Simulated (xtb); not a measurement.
## Energy and gradient calculation of C₄H₁₃BSi

System: C₄H₁₃BSi.
Method: GFN2-xTB (xtb 6.7.1).

The geometry comes from this level: GFN2-xTB.

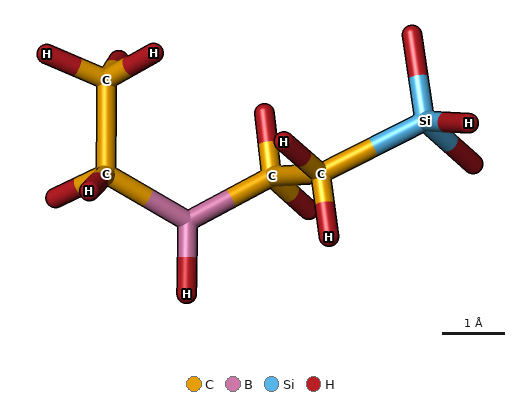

**Figure 1.** The input geometry (stick view, seen on its broad side). Bond lengths as drawn: B–C 1.58 Å, B–H 1.18 Å, C–C 1.53 to 1.55 Å, C–H 1.09 to 1.10 Å, C–Si 1.90 Å and H–Si 1.46 to 1.47 Å.

## Results in brief

```tsv
quantity	value
outcome	converged
electrons treated	36
total energy	−18.131764 hartree
dispersion energy	−0.011649 hartree
basis functions	43
largest force	0.013 eV/Å
HOMO	−10.27 eV
LUMO	−6.36 eV
dipole moment	0.38 D
hardware	1 thread of AMD EPYC (Zen 5), 192 GiB of memory available, shared host
peak memory	0.07 GiB
```

## Input file (in.coord)
```
$coord angs
     1.8107600    -1.6846600    -0.0741200  C
     2.1646700    -0.2712500    -0.5379100  C
     0.9833900     0.6888400    -0.9490700  B
    -0.5361600     0.3187700    -0.7626700  C
    -0.9547100     0.9180000     0.5990500  C
    -2.7774500     0.5704200     1.0134500  Si
     2.7076200    -2.2444800     0.1878300  H
     1.1646400    -1.6535400     0.8002800  H
     1.2927600    -2.2268800    -0.8621600  H
     2.8629600    -0.3433500    -1.3790600  H
     2.7429200     0.2214600     0.2524400  H
     1.2632400     1.7624100    -1.3362300  H
    -0.7378900    -0.7526400    -0.7438900  H
    -1.1764100     0.7525400    -1.5334400  H
    -0.3118000     0.5103200     1.3817800  H
    -0.7721400     1.9943600     0.5861900  H
    -2.9842400    -0.8765900     1.1150000  H
    -3.6297800     1.1107600    -0.0480500  H
    -3.1123900     1.2055200     2.2905800  H
$end
```

## File .CHRG
```
0
```

## File .UHF
```
0
```

Command:
```bash
xtb in.coord --json --gfn 2 --grad > xtb.out
```

## The program's output
```
* xtb version 6.7.1
   ID    Z sym.   atoms
    1    6 C      1, 2, 4, 5
    2    5 B      3
    3   14 Si     6
    4    1 H      7-19

           -------------------------------------------------
          |                Calculation Setup                |
           -------------------------------------------------

          program call               : xtb in.coord --json --gfn 2 --grad
          coordinate file            : in.coord
          omp threads                :                     1

           -------------------------------------------------
          |                 G F N 2 - x T B                 |
           -------------------------------------------------

      * Hamiltonian:
        H0-scaling (s, p, d)           1.850000    2.230000    2.230000
        zeta-weighting                 0.500000
      * Dispersion:
        s8                             2.700000
        a1                             0.520000
        a2                             5.000000
        s9                             5.000000
      * Repulsion:
        kExp                           1.500000    1.000000
        rExp                           1.000000
      * Coulomb:
        alpha                          2.000000
        third order                    shell-resolved
        anisotropic                    true
        a3                             3.000000
        a5                             4.000000
        cn-shift                       1.200000
        cn-exp                         4.000000
        max-rad                        5.000000

          ...................................................
          :                      SETUP                      :
          :.................................................:
          :  # basis functions                  43          :
          :  # atomic orbitals                  42          :
          :  # shells                           26          :
          :  # electrons                        36          :
          :  max. iterations                   250          :
          :  Hamiltonian                  GFN2-xTB          :
          :  restarted?                      false          :
          :  GBSA solvation                  false          :
          :  PC potential                    false          :
          :  electronic temp.          300.0000000     K    :
          :  accuracy                    1.0000000          :
          :  -> integral cutoff          0.2500000E+02      :
          :  -> integral neglect         0.1000000E-07      :
          :  -> SCF convergence          0.1000000E-05 Eh   :
          :  -> wf. convergence          0.1000000E-03 e    :
          :  Broyden damping             0.4000000          :
          :  net charge                          0          :
          :  unpaired electrons                  0          :
          ...................................................

 iter      E             dE          RMSdq      gap      omega  full diag
   1    -18.1109149 -0.181109E+02  0.631E+00    5.43       0.0  T
   2    -18.3504335 -0.239519E+00  0.415E+00    2.84       1.0  T
   3    -18.3564262 -0.599266E-02  0.230E+00    4.45       1.0  T
   4    -18.3734541 -0.170280E-01  0.892E-01    3.51       1.0  T
   5    -18.3820049 -0.855072E-02  0.355E-01    4.02       1.0  T
   6    -18.3824379 -0.433068E-03  0.205E-01    3.92       1.0  T
   7    -18.3824718 -0.338978E-04  0.111E-01    3.91       1.0  T
   8    -18.3824737 -0.183100E-05  0.375E-02    3.90       1.0  T
   9    -18.3824769 -0.320028E-05  0.503E-03    3.90       4.6  T
  10    -18.3824771 -0.264443E-06  0.242E-03    3.90       9.5  T
  11    -18.3824771 -0.191466E-07  0.512E-04    3.90      44.8  T
  12    -18.3824771 -0.373683E-08  0.178E-04    3.90     128.7  T

   *** convergence criteria satisfied after 12 iterations ***

         #    Occupation            Energy/Eh            Energy/eV
      -------------------------------------------------------------
         1        2.0000           -0.7177467             -19.5309
       ...           ...                  ...                  ...
        12        2.0000           -0.4331844             -11.7875
        13        2.0000           -0.4281576             -11.6508
        14        2.0000           -0.4243533             -11.5472
        15        2.0000           -0.4223187             -11.4919
        16        2.0000           -0.4203167             -11.4374
        17        2.0000           -0.3992841             -10.8651
        18        2.0000           -0.3772858             -10.2665 (HOMO)
        19                         -0.2338689              -6.3639 (LUMO)
        20                         -0.1689962              -4.5986
        21                         -0.1686614              -4.5895
        22                         -0.1679774              -4.5709
        23                         -0.0786023              -2.1389
       ...                                ...                  ...
        42                          0.7049630              19.1830
      -------------------------------------------------------------
                  HL-Gap            0.1434169 Eh            3.9026 eV
             Fermi-level           -0.3055773 Eh           -8.3152 eV

 SCC (total)                   0 d,  0 h,  0 min,  0.007 sec
 SCC setup                      ...        0 min,  0.000 sec (  1.001%)
 Dispersion                     ...        0 min,  0.000 sec (  0.975%)
 classical contributions        ...        0 min,  0.000 sec (  0.335%)
 integral evaluation            ...        0 min,  0.001 sec ( 13.020%)
 iterations                     ...        0 min,  0.004 sec ( 52.040%)
 molecular gradient             ...        0 min,  0.002 sec ( 31.759%)
 printout                       ...        0 min,  0.000 sec (  0.762%)

         :::::::::::::::::::::::::::::::::::::::::::::::::::::
         ::                     SUMMARY                     ::
         :::::::::::::::::::::::::::::::::::::::::::::::::::::
         :: total energy             -18.131764400119 Eh    ::
         :: gradient norm              0.000356368537 Eh/a0 ::
         :: HOMO-LUMO gap              3.902571904539 eV    ::
         ::.................................................::
         :: SCC energy               -18.382446248515 Eh    ::
         :: -> isotropic ES            0.033653982495 Eh    ::
         :: -> anisotropic ES          0.008519758184 Eh    ::
         :: -> anisotropic XC          0.008917871777 Eh    ::
         :: -> dispersion             -0.011648721231 Eh    ::
         :: repulsion energy           0.250681848396 Eh    ::
         :: add. restraining           0.000000000000 Eh    ::
         :: total charge              -0.000000000000 e     ::
         :::::::::::::::::::::::::::::::::::::::::::::::::::::

           -------------------------------------------------
          |                Property Printout                |
           -------------------------------------------------

    * Orbital Energies and Occupations

         #    Occupation            Energy/Eh            Energy/eV
      -------------------------------------------------------------
         1        2.0000           -0.7177467             -19.5309
       ...           ...                  ...                  ...
         6        2.0000           -0.4942109             -13.4482
         7        2.0000           -0.4900734             -13.3356
         8        2.0000           -0.4873974             -13.2628
         9        2.0000           -0.4701278             -12.7928
        10        2.0000           -0.4525717             -12.3151
        11        2.0000           -0.4487498             -12.2111
        12        2.0000           -0.4331844             -11.7875
        13        2.0000           -0.4281576             -11.6508
        14        2.0000           -0.4243533             -11.5472
        15        2.0000           -0.4223187             -11.4919
        16        2.0000           -0.4203167             -11.4374
        17        2.0000           -0.3992841             -10.8651
        18        2.0000           -0.3772858             -10.2665 (HOMO)
        19                         -0.2338689              -6.3639 (LUMO)
        20                         -0.1689962              -4.5986
        21                         -0.1686614              -4.5895
        22                         -0.1679774              -4.5709
        23                         -0.0786023              -2.1389
        24                         -0.0731621              -1.9908
        25                          0.1130938               3.0774
        26                          0.1462075               3.9785
        27                          0.1528585               4.1595
        28                          0.1604625               4.3664
        29                          0.1691008               4.6015
       ...                                ...                  ...
        42                          0.7049630              19.1830
      -------------------------------------------------------------
                  HL-Gap            0.1434169 Eh            3.9026 eV
             Fermi-level           -0.3055773 Eh           -8.3152 eV

     #   Z          covCN         q      C6AA      α(0)
     1   6 C        3.749    -0.099    22.449     6.757
     2   6 C        3.722    -0.136    23.244     6.885
     3   5 B        2.743     0.252    17.618     7.027
     4   6 C        3.735    -0.136    23.214     6.876
     5   6 C        3.703    -0.142    23.409     6.918
     6  14 Si       3.642     0.447    98.909    19.072
     7   1 H        0.925     0.025     2.666     2.553
     8   1 H        0.925     0.029     2.601     2.522
     9   1 H        0.925     0.028     2.613     2.528
    10   1 H        0.924     0.038     2.477     2.461
    11   1 H        0.924     0.040     2.453     2.449
    12   1 H        0.937    -0.106     5.774     3.757
    13   1 H        0.924     0.022     2.700     2.569
    14   1 H        0.924     0.018     2.764     2.600
    15   1 H        0.924     0.011     2.872     2.650
    16   1 H        0.924     0.011     2.867     2.648
    17   1 H        0.918    -0.097     5.467     3.657
    18   1 H        0.918    -0.097     5.466     3.656
    19   1 H        0.918    -0.107     5.814     3.771

 Mol. C6AA /au·bohr⁶  :       3274.843216
 Mol. C8AA /au·bohr⁸  :      87503.317571
 Mol. α(0) /au        :         91.358372

Wiberg/Mayer (AO) data.
largest (>0.10) Wiberg bond orders for each atom

 ---------------------------------------------------------------------------
     #   Z sym  total        # sym  WBO       # sym  WBO       # sym  WBO
 ---------------------------------------------------------------------------
     1   6 C    3.998 --     2 C    1.019     7 H    0.989     9 H    0.988
                             8 H    0.988
     2   6 C    3.973 --     3 B    1.045     1 C    1.019    10 H    0.949
                            11 H    0.945
     3   5 B    3.225 --     2 C    1.045     4 C    1.027    12 H    0.969
     4   6 C    3.977 --     3 B    1.027     5 C    0.979    13 H    0.979
                            14 H    0.975
     5   6 C    3.976 --    16 H    0.984    15 H    0.984     4 C    0.979
                             6 Si   0.889
     6  14 Si   3.619 --    17 H    0.899    18 H    0.899    19 H    0.894
                             5 C    0.889
     7   1 H    0.999 --     1 C    0.989
     8   1 H    0.999 --     1 C    0.988
     9   1 H    0.999 --     1 C    0.988
    10   1 H    0.998 --     2 C    0.949
    11   1 H    0.998 --     2 C    0.945
    12   1 H    0.989 --     3 B    0.969
    13   1 H    1.000 --     4 C    0.979
    14   1 H    1.000 --     4 C    0.975
    15   1 H    1.000 --     5 C    0.984
    16   1 H    1.000 --     5 C    0.984
    17   1 H    0.990 --     6 Si   0.899
    18   1 H    0.990 --     6 Si   0.899
    19   1 H    0.988 --     6 Si   0.894
 ---------------------------------------------------------------------------

Topologies differ in total number of bonds
Writing topology from bond orders to xtbtopo.mol

molecular dipole:
                 x           y           z       tot (Debye)
 q only:       -0.213      -0.048       0.086
   full:        0.098      -0.065       0.091       0.379
molecular quadrupole (traceless):
                xx          xy          yy          xz          yz          zz
 q only:        1.497      -0.150      -1.437      -0.681       0.587      -0.060
  q+dip:       -0.326      -0.507       0.453       1.645       0.438      -0.127
   full:       -0.382      -0.437      -0.538       0.970       1.271       0.920

           -------------------------------------------------
          | TOTAL ENERGY              -18.131764400119 Eh   |
          | GRADIENT NORM               0.000356368537 Eh/α |
          | HOMO-LUMO GAP               3.902571904539 eV   |
           -------------------------------------------------

------------------------------------------------------------------------
------------------------------------------------------------------------
 total:
 *  cpu-time:     0 d,  0 h,  0 min,  0.014 sec
 * ratio c/w:     1.000 speedup
 SCF:
 *  cpu-time:     0 d,  0 h,  0 min,  0.007 sec
 * ratio c/w:     1.000 speedup
```

## Standard error
```
normal termination of xtb
```

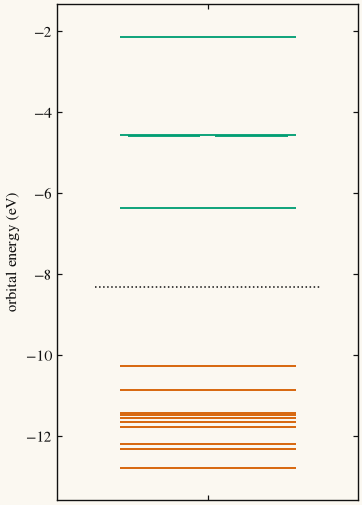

**Figure 2.** Orbital energies near the frontier; the dotted line parts filled from empty levels, and levels within 0.02 eV of each other stand side by side. Highest filled −10.27 eV, lowest empty −6.36 eV, 3.91 eV apart.

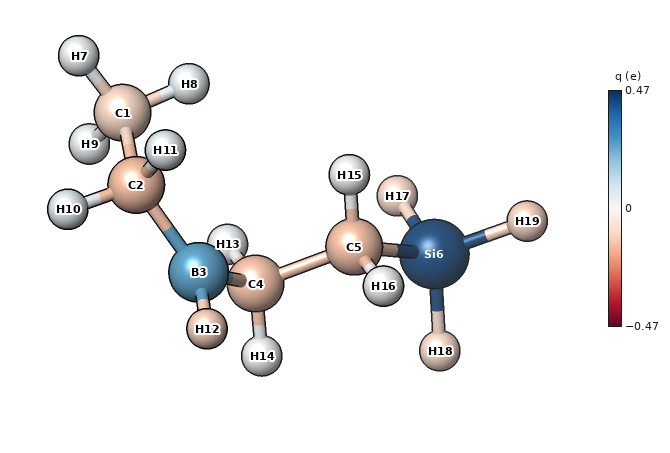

**Figure 3.** Mulliken charges, as the colour of each atom (ball-and-stick view, seen at a tilt; atoms are numbered from 1 in the order of the input). By element: C −0.14 to −0.10, B +0.25, Si +0.45 and H −0.11 to +0.04 e.
